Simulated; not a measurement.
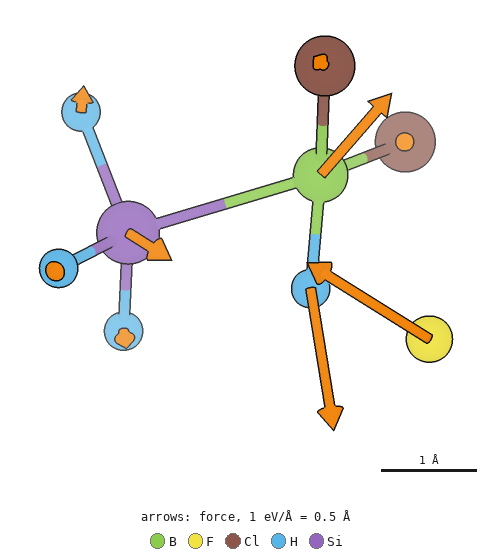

Starting geometry of BSiH$_{4}$Cl$_{2}$F with the computed forces as orange arrows. Style: ball-and-stick. Shown from a free direction.

The reaction that was planned forms B1–Si6, F2–H5 and breaks B1–F2, H5–Si6 (atoms numbered from 1 in input order).

All numbers below come from RKS PBE0-D4/def2-SVP. Set-up: held fixed: the distance between atoms 1 (B) and 6 (Si), the distance between atoms 2 (F) and 5 (H), the distance between atoms 1 (B) and 2 (F), the distance between atoms 5 (H) and 6 (Si), counting from 1; force threshold 0.04 eV/Å; at most 150 steps.

**What follows when this structure is relaxed?**

It isn't relaxed: the largest force vector, on the F atom, is 3.32 eV/Å. The final displacements follow the starting forces only in part (cosine between the two patterns 0.44). Over 4 accepted moves (5 points after the start) the energy falls by 6.57 kcal/mol. The largest force component left free by the constraints goes from 1.7 to 0.011 eV/Å. The line search rejected the trial step at point 3 of the run, counted from 0. The atom that moves furthest after the best rigid fit is an H atom (0.19 Å). Largest moves by element: H 0.19 Å, Cl 0.09 Å, F 0.08 Å, B 0.03 Å, Si 0.03 Å. Some distances before and after: B–H 1.241 → 1.448 Å, H–Si 1.460 → 1.485 Å, B–Cl 1.740 → 1.748 Å. Bond angles that change, for instance: B–Si–H 98.5° → 90.0°, Cl–B–Cl 118.8° → 122.5°, H–B–Si 72.7° → 69.9°.

Timing: the PBE0-D4/def2-SVP run behind this (9 atoms in its input) took 74 s on 4 threads of Intel Xeon at 2.5 GHz. Command: `dft run in.yaml --threads 4 --pin off --events-out ev --progress --plain --max-ram 9574MiB`. The host was shared, and the program was a development build.
